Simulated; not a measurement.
Molecular dynamics, with input and output: NaH16BrO8 (part 1 of 3)

The run: molecular dynamics of NaH16BrO8 (disordered cell, 26 atoms in the cell). Method and program: DFT r2SCAN-D3(BJ), scalar-relativistic, plane waves, PAW, no spin polarisation.

It belongs to a series of runs on one base structure; here: dynamics from the start. Figures and captions count atoms from 1; the log counts them from 0 in places.

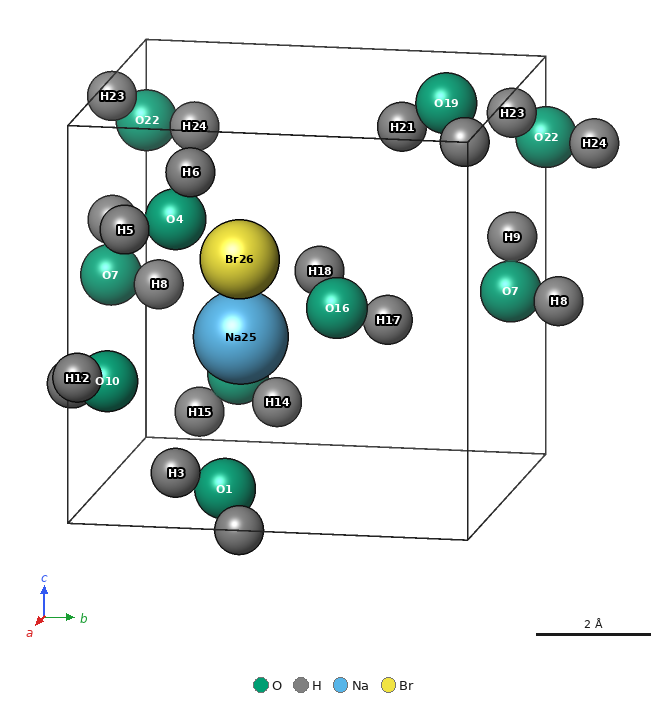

**Figure 1.** The input geometry (spheres-only view of the cell of the calculation, seen slightly off an axis; atoms are numbered from 1 in the order of the input).

The input
```yaml
crystal:
  lattice:
    - [7.173877, 0.0, 0.0]
    - [0.0, 7.173877, 0.0]
    - [0.0, 0.0, 7.173877]
  atoms:
    - { symbol: O, position: [0.82753106, 0.35947514, 1.06470455] }
    - { symbol: H, position: [0.92235927, 0.41318311, 0.98357573] }
    - { symbol: H, position: [0.88557891, 0.24712941, 1.11278333] }
    - { symbol: O, position: [0.66146961, 0.20297781, 0.69983628] }
    - { symbol: H, position: [0.74289221, 0.0915188, 0.68667132] }
    - { symbol: H, position: [0.69885744, 0.24758333, 0.8277749] }
    - { symbol: O, position: [0.26190166, -0.03613559, 0.46384713] }
    - { symbol: H, position: [0.30764738, 0.09182478, 0.45486169] }
    - { symbol: H, position: [0.21195205, -0.04244141, 0.59070047] }
    - { symbol: O, position: [0.88963828, 1.07699606, 0.33653252] }
    - { symbol: H, position: [0.81077007, 0.97275096, 0.30917009] }
    - { symbol: H, position: [1.01159895, 1.02578085, 0.36969602] }
    - { symbol: O, position: [0.26730917, 0.28262692, 0.22933781] }
    - { symbol: H, position: [0.32752468, 0.39177545, 0.17562994] }
    - { symbol: H, position: [0.28058035, 0.18866409, 0.13296446] }
    - { symbol: O, position: [0.54446728, 0.58396066, 0.4674849] }
    - { symbol: H, position: [0.48580515, 0.69967999, 0.42998984] }
    - { symbol: H, position: [0.44737317, 0.52135759, 0.53741515] }
    - { symbol: O, position: [0.39037273, 0.82739917, 0.95912498] }
    - { symbol: H, position: [0.48382625, 0.89175333, 0.88474555] }
    - { symbol: H, position: [0.36932397, 0.71248588, 0.89071076] }
    - { symbol: O, position: [0.03142615, 0.00725944, 0.80393873] }
    - { symbol: H, position: [0.12137093, -0.06141664, 0.88173827] }
    - { symbol: H, position: [0.07749406, 0.13625495, 0.80390185] }
    - { symbol: Na, position: [0.81693504, 0.39681717, 0.44632461] }
    - { symbol: Br, position: [0.13325068, 0.45589866, 0.71192121] }
basis:
  ecutwfc: 500.0
kpoints:
  mp_grid: { grid: [1, 1, 1] }
hamiltonian:
  xc: r2scan
  dispersion: d3bj
scf:
  occupations: { method: fermi_dirac, width: 0.05 }
  lower_state_search: "off"
md:
  timestep: 0.5
  n_steps: 20
  ensemble: nvt_langevin
  temperature: 1000.0
  initial_velocities: maxwell_boltzmann
  seed: 411090
  friction: 0.02
  masses: [{ species: H, mass: 2.014 }]
```

Machine: 1 thread of Arm Neoverse V1, 24 GiB of memory available, shared host.

Command:
```bash
dft run input.yaml --threads 1 --pin off --max-ram 3072MiB --backend cpu --events-out ev --progress --plain --runs-dir out
```

Output
```
Warning: md: disabling space-group detection — thermal motion breaks the input geometry's symmetry, so no spatial operation reduces the k-mesh or symmetrises the density; time reversal is kept, so that k and −k are solved as one point where they differ and the mesh holds both, and exact exchange and, on two spinor components, a DFT+U term hold to it where the run has them: on two components no moment then forms, and a state that bears one, which a typed moment (crystal.atoms[].spin; refused beside efield: under a hybrid functional) reaches, can lie lower, under hf by electronvolts; crystal.symmetry.detect: false (a key that needs symmetry detection or time reversal refuses this as the deck is read) with time_reversal: false beside it drops time reversal too
Warning: the engine holds no damping parameters fitted to this dispersion correction and functional, so the run takes those fitted to r2scan beside the three-body term, which d3bj leaves out (hamiltonian.dispersion, under Limitations)
Engine: dft, aarch64-unknown-linux-gnu
Pseudopotentials: kind: paw
Pseudopotential: O, paw, valence charge 6, recommended cutoff 500 eV (meta_gga), O.paw
Pseudopotential: H, paw, valence charge 1, recommended cutoff 500 eV (meta_gga), H.paw
Pseudopotential: Na, paw, valence charge 9, recommended cutoff 500 eV (meta_gga), Na.paw
Pseudopotential: Br, paw, valence charge 7, recommended cutoff 500 eV (meta_gga), Br.paw
Functional definition: r2SCAN
  parameter k0 = 0.174
  parameter k1 = 0.065
  parameter a1 = 4.9479
  exchange = r2scan_x(k0 = k0, k1 = k1, a1 = a1)
  correlation = r2scan_c
Crystal: 26 atoms, lattice volume = 369.200 Å³
Basis set: ecut = 500 eV, 9435 PW (Γ), exchange–correlation on 216×216×216 points (64 copies of the dense FFT grid, shifted against one another)
Bands: 66, of which v1, the nominal top of the filled ones, is band 40 counted from 1 (39 counted from 0)
Symmetry: 1 space group operations
k-points: 1
Non-local potential: O, projectors of the file, l = 0: 2, l = 1: 2, l = 2: 1
Non-local potential: H, projectors of the file, l = 0: 2, l = 1: 1
Non-local potential: Na, projectors of the file, l = 0: 3, l = 1: 2, l = 2: 1
Non-local potential: Br, projectors of the file, l = 0: 2, l = 1: 2, l = 2: 2
PAW form: soft (Blöchl's): semilocal exchange-correlation on the pseudo side does not see the compensation charge
PAW frozen core: O, regenerated for the run's functional (the file was generated under x = pbe(κ = 0.804, μ = 0.2195149727645171), c = pbe(β = 0.06672455060314922))
PAW frozen core: Na, regenerated for the run's functional (the file was generated under x = pbe(κ = 0.804, μ = 0.2195149727645171), c = pbe(β = 0.06672455060314922))
PAW frozen core: Br, regenerated for the run's functional (the file was generated under x = pbe(κ = 0.804, μ = 0.2195149727645171), c = pbe(β = 0.06672455060314922))
PAW one-centre angular grid: O, 302 points (default); XC on 160 Gauss nodes
PAW one-centre angular grid: H, 302 points (default); XC on 160 Gauss nodes
PAW one-centre angular grid: Na, 302 points (default); XC on 339 of its mesh's 2595 points in the sphere
PAW one-centre angular grid: Br, 302 points (default); XC on 160 Gauss nodes
Initial density: superposition of atomic densities (neutral atoms: chi_scale 0, normalization atom), corrected by the library's trained network
Initial wavefunctions: pseudopotential atomic-orbital guess
Functional: x = r2scan, c = r2scan; τ floored in thin density (d = 2e-4 eV/Å³)
SCF iter   1: F=-9091.053543 eV  HF=-9091.590104 eV  |F-HF|=5.37e-1  |Δ(HF+E_count)|=         —  Δρ=5.05e-3  dr2=9.45e-2  dr2_τ=1.17e0  ethr=1.77e-3  ⟨swp⟩=6.0  Hψ=300  notcnv=0  defer=15
preconditioner: auto → Resta (q_TF=auto, 2.114 Å⁻¹)  ε∞=2.1  [insulator: Δε(μ)=4.116 eV  Ē_g=13.663 eV  σ=0.050 eV  W_gap=1.00  n_scr=56 (ndim 8)  ℏωp=14.5 eV  f_vac=0.313  D(μ)=0.00/eV (n_scr^D=0)  ε∞_Penn≈2.1]
SCF iter   2: F=-9091.094292 eV  HF=-9091.102414 eV  |F-HF|=8.12e-3  |Δ(HF+E_count)|=   4.88e-1  Δρ=2.91e-3  dr2=1.49e-2  dr2_τ=3.09e-3  ethr=1.18e-4  ⟨swp⟩=3.0  Hψ=133  notcnv=0  defer=19
SCF iter   3: F=-9091.095556 eV  HF=-9091.093897 eV  |F-HF|=1.66e-3  |Δ(HF+E_count)|=   8.52e-3  Δρ=1.03e-3  dr2=3.77e-3  dr2_τ=2.78e-4  ethr=1.87e-5  ⟨swp⟩=2.0  Hψ=85  notcnv=0
automatic band count: iteration 3 solves 47 bands in place of 66: the levels show a gap, and the empty bands left out lie too high to hold charge; the band table lists the bands solved (type scf.n_extra_bands for more)
SCF iter   4: F=-9091.096186 eV  HF=-9091.095960 eV  |F-HF|=2.26e-4  |Δ(HF+E_count)|=   2.06e-3  Δρ=1.73e-4  dr2=1.58e-4  dr2_τ=1.18e-5  ethr=4.71e-6  ⟨swp⟩=2.0  Hψ=85  notcnv=0
SCF iter   5: F=-9091.096215 eV  HF=-9091.096173 eV  |F-HF|=4.12e-5  |Δ(HF+E_count)|=   2.14e-4  Δρ=8.75e-5  dr2=2.90e-5  dr2_τ=2.58e-6  ethr=1.97e-7  ⟨swp⟩=2.0  Hψ=91  notcnv=0
SCF iter   6: F=-9091.096225 eV  HF=-9091.096225 eV  |F-HF|=2.45e-9  |Δ(HF+E_count)|=   5.19e-5  Δρ=5.59e-5  dr2=8.82e-6  dr2_τ=1.20e-6  ethr=3.62e-8  ⟨swp⟩=3.0  Hψ=88  notcnv=0
SCF iter   7: F=-9091.096614 eV  HF=-9091.096613 eV  |F-HF|=1.11e-6  |Δ(HF+E_count)|=   3.88e-4  Δρ=8.59e-6  dr2=3.15e-7  dr2_τ=2.65e-8  ethr=1.10e-8  ⟨swp⟩=2.0  Hψ=82  notcnv=0
SCF iter   8: F=-9091.096614 eV  HF=-9091.096614 eV  |F-HF|=7.70e-8  |Δ(HF+E_count)|=   1.15e-6  Δρ=2.55e-6  dr2=2.57e-8  dr2_τ=2.73e-9  ethr=3.25e-11  ⟨swp⟩=4.0  Hψ=229  notcnv=0
SCF 1 converged in 8 iterations: F = -9091.096614 eV  dr2 = 2.57e-8
  greatest PAW one-centre occupation: 1.000 electrons in one spin orbital (limit 2), on the Na atom at site 24 (counted from 0), in its partial waves of l = 0
md step     0: t =     0.00 fs  T =   961.5 K  F+E_penalty+E_count = -9091.09661438 eV  E_kin = 3.231500 eV  (8 SCF iters)
Initial density: handed on by an earlier stage of this run
Initial wavefunctions: those handed on with the density
iter 1 solved again at ethr=1.30e-5 eV; its pass at ethr=3.10e-3 eV (dr2=1.04e-2 eV) is discarded
SCF iter   1: F=-9091.032921 eV  HF=-9091.031036 eV  |F-HF|=1.88e-3  |Δ(HF+E_count)|=         —  Δρ=2.93e-3  dr2=1.25e-2  dr2_τ=1.81e-2  ethr=1.30e-5  ⟨swp⟩=3.0  Hψ=274  notcnv=0
automatic band count: iteration 1 solves 46 bands in place of 66: the levels show a gap, and the empty bands left out lie too high to hold charge; the band table lists the bands solved (type scf.n_extra_bands for more)
preconditioner: auto → Resta (q_TF=auto, 2.114 Å⁻¹)  ε∞=2.8  [insulator: Δε(μ)=4.106 eV  Ē_g=10.930 eV  σ=0.050 eV  W_gap=1.00  n_scr=56 (ndim 8)  ℏωp=14.5 eV  f_vac=0.323  D(μ)=0.00/eV (n_scr^D=0)  ε∞_Penn≈2.8]
SCF iter   2: F=-9091.036401 eV  HF=-9091.035746 eV  |F-HF|=6.55e-4  |Δ(HF+E_count)|=   4.71e-3  Δρ=1.37e-3  dr2=2.28e-3  dr2_τ=4.09e-4  ethr=1.30e-5  ⟨swp⟩=2.0  Hψ=90  notcnv=0
SCF iter   3: F=-9091.036661 eV  HF=-9091.036576 eV  |F-HF|=8.44e-5  |Δ(HF+E_count)|=   8.31e-4  Δρ=4.48e-4  dr2=3.80e-4  dr2_τ=7.20e-5  ethr=2.85e-6  ⟨swp⟩=2.0  Hψ=78  notcnv=0
SCF iter   4: F=-9091.036761 eV  HF=-9091.036730 eV  |F-HF|=3.02e-5  |Δ(HF+E_count)|=   1.54e-4  Δρ=7.38e-5  dr2=3.27e-5  dr2_τ=9.44e-7  ethr=4.75e-7  ⟨swp⟩=2.0  Hψ=82  notcnv=0
SCF iter   5: F=-9091.036776 eV  HF=-9091.036773 eV  |F-HF|=2.20e-6  |Δ(HF+E_count)|=   4.30e-5  Δρ=3.14e-5  dr2=3.71e-6  dr2_τ=3.18e-7  ethr=4.09e-8  ⟨swp⟩=2.0  Hψ=86  notcnv=0
SCF iter   6: F=-9091.037147 eV  HF=-9091.037147 eV  |F-HF|=2.58e-7  |Δ(HF+E_count)|=   3.73e-4  Δρ=1.72e-5  dr2=9.09e-7  dr2_τ=1.09e-7  ethr=4.63e-9  ⟨swp⟩=2.0  Hψ=82  notcnv=0
SCF iter   7: F=-9091.037147 eV  HF=-9091.037147 eV  |F-HF|=1.27e-7  |Δ(HF+E_count)|=   5.15e-7  Δρ=3.59e-6  dr2=6.40e-8  dr2_τ=7.39e-9  ethr=1.14e-9  ⟨swp⟩=2.0  Hψ=79  notcnv=0
[...]
md step     1: t =     0.50 fs  T =   909.8 K  F+E_penalty+E_count = -9091.03714744 eV  E_kin = 3.057477 eV  (8 SCF iters)
[... from here on the SCF iterations and repeated set-up lines of each step are left out, up to the last step ...]
md step     2: t =     1.00 fs  T =   873.9 K  F+E_penalty+E_count = -9090.89812081 eV  E_kin = 2.937010 eV  (8 SCF iters)
md step     3: t =     1.50 fs  T =   854.7 K  F+E_penalty+E_count = -9090.70270561 eV  E_kin = 2.872465 eV  (8 SCF iters)
md step     4: t =     2.00 fs  T =   777.7 K  F+E_penalty+E_count = -9090.48619135 eV  E_kin = 2.613607 eV  (8 SCF iters)
md step     5: t =     2.50 fs  T =   749.4 K  F+E_penalty+E_count = -9090.29567505 eV  E_kin = 2.518487 eV  (6 SCF iters)
md step     6: t =     3.00 fs  T =   752.1 K  F+E_penalty+E_count = -9090.15685623 eV  E_kin = 2.527571 eV  (6 SCF iters)
md step     7: t =     3.50 fs  T =   740.8 K  F+E_penalty+E_count = -9090.10019715 eV  E_kin = 2.489613 eV  (6 SCF iters)
md step     8: t =     4.00 fs  T =   775.4 K  F+E_penalty+E_count = -9090.12668360 eV  E_kin = 2.605973 eV  (6 SCF iters)
md step     9: t =     4.50 fs  T =   833.3 K  F+E_penalty+E_count = -9090.20652921 eV  E_kin = 2.800665 eV  (6 SCF iters)
md step    10: t =     5.00 fs  T =   850.5 K  F+E_penalty+E_count = -9090.31050435 eV  E_kin = 2.858401 eV  (8 SCF iters)
md step    11: t =     5.50 fs  T =   871.8 K  F+E_penalty+E_count = -9090.40023042 eV  E_kin = 2.930007 eV  (6 SCF iters)
md step    12: t =     6.00 fs  T =   839.5 K  F+E_penalty+E_count = -9090.43899736 eV  E_kin = 2.821488 eV  (6 SCF iters)
md step    13: t =     6.50 fs  T =   781.0 K  F+E_penalty+E_count = -9090.41117869 eV  E_kin = 2.624720 eV  (6 SCF iters)
md step    14: t =     7.00 fs  T =   708.7 K  F+E_penalty+E_count = -9090.32516095 eV  E_kin = 2.381880 eV  (6 SCF iters)
md step    15: t =     7.50 fs  T =   640.8 K  F+E_penalty+E_count = -9090.20371597 eV  E_kin = 2.153639 eV  (6 SCF iters)
md step    16: t =     8.00 fs  T =   610.2 K  F+E_penalty+E_count = -9090.06545603 eV  E_kin = 2.050817 eV  (6 SCF iters)
md step    17: t =     8.50 fs  T =   559.3 K  F+E_penalty+E_count = -9089.93377298 eV  E_kin = 1.879623 eV  (6 SCF iters)
md step    18: t =     9.00 fs  T =   556.3 K  F+E_penalty+E_count = -9089.84388079 eV  E_kin = 1.869620 eV  (6 SCF iters)
md step    19: t =     9.50 fs  T =   568.9 K  F+E_penalty+E_count = -9089.82500083 eV  E_kin = 1.911988 eV  (6 SCF iters)
automatic band count: iteration 1 solves 46 bands in place of 66: the levels show a gap, and the empty bands left out lie too high to hold charge; the band table lists the bands solved (type scf.n_extra_bands for more)
preconditioner: auto → Resta (q_TF=auto, 2.114 Å⁻¹)  ε∞=2.7  [insulator: Δε(μ)=4.160 eV  Ē_g=10.971 eV  σ=0.050 eV  W_gap=1.00  n_scr=56 (ndim 8)  ℏωp=14.5 eV  f_vac=0.322  D(μ)=0.00/eV (n_scr^D=0)  ε∞_Penn≈2.7]
md step    20: t =    10.00 fs  T =   603.6 K  F+E_penalty+E_count = -9089.88401418 eV  E_kin = 2.028699 eV  (8 SCF iters)
[...]
iter 1 solved again at ethr=4.24e-12 eV; its pass at ethr=3.10e-3 eV (dr2=3.39e-9 eV) is discarded
SCF iter   1: F=-9089.884014 eV  HF=-9089.884014 eV  |F-HF|=1.08e-8  |Δ(HF+E_count)|=         —  Δρ=7.53e-7  dr2=3.30e-9  dr2_τ=1.24e-10  ethr=4.24e-12  ⟨swp⟩=6.0  Hψ=341  notcnv=0
preconditioner: auto → Resta (q_TF=auto, 2.114 Å⁻¹)  ε∞=2.1  [insulator: Δε(μ)=4.146 eV  Ē_g=13.693 eV  σ=0.050 eV  W_gap=1.00  n_scr=56 (ndim 8)  ℏωp=14.5 eV  f_vac=0.322  D(μ)=0.00/eV (n_scr^D=0)  ε∞_Penn≈2.1]
SCF iter   2: F=-9089.884014 eV  HF=-9089.884014 eV  |F-HF|=5.24e-9  |Δ(HF+E_count)|=   6.30e-9  Δρ=4.17e-7  dr2=1.34e-9  dr2_τ=3.40e-11  ethr=4.13e-12  ⟨swp⟩=3.0  Hψ=142  notcnv=0
SCF 22 converged in 2 iterations: F = -9089.884014 eV  dr2 = 1.34e-9
```

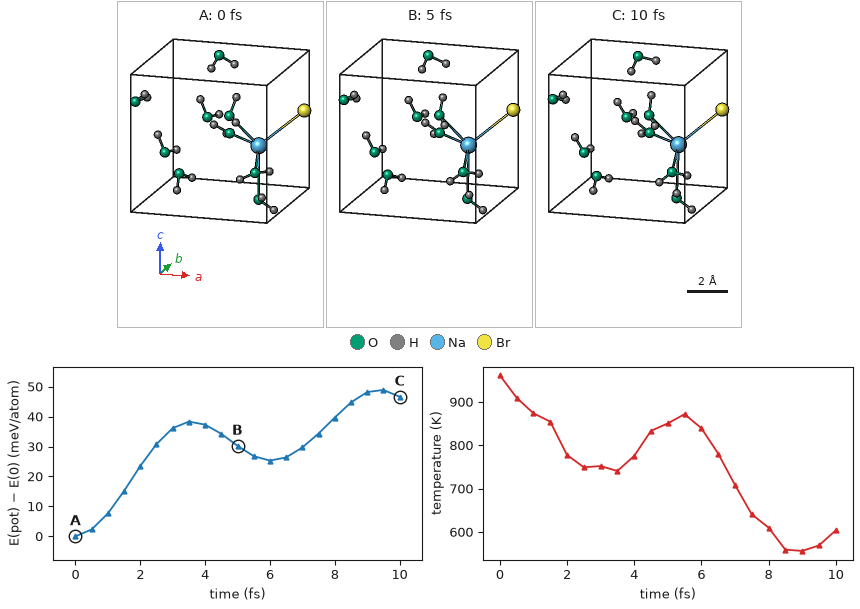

**Figure 2.** Frames of the molecular dynamics (ball-and-stick, simulation cell, seen slightly off an axis) above the curves, on which the letters mark them. The trajectory kept here has 21 frames over 10 fs. The temperature starts at 962 K, ranges from 556 to 962 K and averages 690 K over the second half. The potential energy ends 46.6 meV/atom above its first value. With the common drift removed, the root-mean-square displacement is 0.19 Å, and H20 has moved furthest (0.37 Å).

```
SCF converged after 2 iterations
Free energy (F): -9089.884014 eV
Harris-Foulkes:  -9089.884014 eV  (|F-HF|=5.24e-9)
Internal energy: -9089.884014 eV  (E = F + TS)
E sigma→0 (E₀):  -9089.884014 eV
Fermi energy:    -0.517066 eV
--- Per-component energies (eV) ---
  E_band       = -1009.439960
  E_kinetic    = 1885.318736
  E_local      = -7509.802081  (includes V_loc(G=0)·N_el)
  E_nonlocal   = 596.182034
  E_hartree    = 2765.026924
  E_xc         = -1010.177588
  E_vxc        = -1218.496107  (∫ρ·V_xc dr)
  E_paw        = -3832.575335  (= ΣΔE_a)
  E_vpaw       = -378.269631  (= ΣTr[D̂ρ^β])
  E_aug_tail   = 0.001274  (compensation charges beyond the density's cutoff)
  E_vtau       = 85.572459  (kinetic-family band-sum trace: ∫τ·v_τ [+ j·A + Jᵃ·Aᵃ] dr)
  E_ewald      = -1982.955088
  E_disp       = -0.462901  (pairwise vdW)
  E_core_change = -0.439988  (= ΣΔE_core)
  E_smearing   = -0.000000  (= −TS)
  E_closure    = -0.000000  (closes the sum)
  Σ components = -9089.884014   (vs F -9089.884014, Δ=0.00e0)
--- Forces (eV/Å), atoms counted from 1 ---
  atom   1  O     -0.08681126    -1.04103898     0.86686931
  atom   2  H      0.23371384     0.12930931    -0.20512614
  atom   3  H     -0.20822884     0.74045556    -0.71597882
  atom   4  O     -2.09152708     2.88187647     1.25782537
  atom   5  H      1.42922417    -1.70888759     0.59837047
  atom   6  H      0.91104789    -1.22059540    -1.87449168
  atom   7  O      0.31770302     2.18715603    -1.39237479
  atom   8  H      0.12400352    -2.15808659     0.31527317
  atom   9  H     -0.52789521     0.03958501     0.93457903
  atom  10  O     -0.60254922    -0.50388292    -0.51714035
  atom  11  H     -0.56695161     0.42725183     0.17356210
  atom  12  H      1.18096496     0.20743078     0.47598607
  atom  13  O     -3.24390097    -5.17343066     2.60963298
  atom  14  H      2.79764009     3.99089483    -2.32654449
  atom  15  H      0.45570294     0.99194489    -0.22071681
  atom  16  O     -1.23593752    -2.21067538     2.50116394
  atom  17  H     -0.61663370     1.34438186    -0.75760436
  atom  18  H      1.75092520     0.81968935    -1.73613612
  atom  19  O     -1.05365024    -1.09424096    -0.39827248
  atom  20  H      1.37061055     0.79373149    -0.13935121
  atom  21  H     -0.48993460     0.22183992     0.48783148
  atom  22  O     -1.41545856     1.93304217    -1.20749180
  atom  23  H      1.84758670    -1.28614603     1.09593540
  atom  24  H     -0.40280997    -0.50384664     0.24248324
  atom  25  Na    -0.14376629     0.14931679     0.05409702
  atom  26  Br     0.26694146     0.04292975    -0.12226746
  max |Σ_I F_I| component: 1.13e-4 eV/Å
--- MD trajectory: 20 steps, t = 0.0 → 10.0 fs ---
  final state: T = 603.6 K   F+E_penalty+E_count = -9089.88401418 eV   E_kin = 2.028699 eV
```

Trajectory as extended XYZ (Å, eV, eV/Å), 21 frames, from step=0 to step=20
```
26
Lattice="7.1739 0.0000 0.0000 0.0000 7.1739 0.0000 0.0000 0.0000 7.1739" Properties=species:S:1:pos:R:3:forces:R:3 step=0 time_fs=0.0 energy=-9091.09661 temperature=961.5
O     5.9366    2.5788    7.6381    0.0361  -0.0532  -0.0425
H     6.6169    2.9641    7.0561   -0.0476   0.0060   0.0033
H     6.3530    1.7729    7.9830   -0.0260  -0.0034   0.0519
O     4.7453    1.4561    5.0205    1.2267  -0.6914   1.2932
H     5.3294    0.6565    4.9261   -0.6172   1.0669   0.0665
H     5.0135    1.7761    5.9384   -0.3924  -0.2747  -1.3175
O     1.8788   -0.2592    3.3276   -0.0433   0.3835   0.3801
H     2.2070    0.6587    3.2631   -0.1619  -0.3748  -0.1042
H     1.5205   -0.3045    4.2376   -0.0272  -0.0419  -0.3411
O     6.3822    7.7262    2.4142    0.1357   0.1727  -0.0132
H     5.8164    6.9784    2.2179   -0.0006  -0.1175   0.0090
H     7.2571    7.3588    2.6522    0.0377  -0.0032   0.0252
O     1.9176    2.0275    1.6452    0.3285   0.1012  -0.5479
H     2.3496    2.8105    1.2599   -0.2140  -0.3952   0.2831
H     2.0128    1.3535    0.9539   -0.0305   0.2309   0.2430
O     3.9059    4.1893    3.3537   -0.0154   0.1862  -0.0870
H     3.4851    5.0194    3.0847    0.0150  -0.1429   0.0645
H     3.2094    3.7402    3.8554   -0.1260  -0.0591   0.0593
O     2.8005    5.9357    6.8806    0.2335   0.1494  -0.4553
H     3.4709    6.3973    6.3471   -0.3382  -0.1774   0.2443
H     2.6495    5.1113    6.3898   -0.1164   0.0769   0.0744
O     0.2254    0.0521    5.7674    0.7670   0.0617   0.5263
H     0.8707   -0.4406    6.3255   -0.4742   0.3424  -0.4129
H     0.5559    0.9775    5.7671   -0.2043  -0.3648  -0.0743
Na    5.8606    2.8467    3.2019   -0.0680  -0.1379   0.0625
Br    0.9559    3.2706    5.1072    0.1231   0.0596   0.0094
```

Timing: the r2SCAN-D3(BJ) dynamics run behind this (26 atoms in its input) took 10 min of wall time on one thread of Arm Neoverse V1. The machine was shared, so the time is rough. The program was a development build.
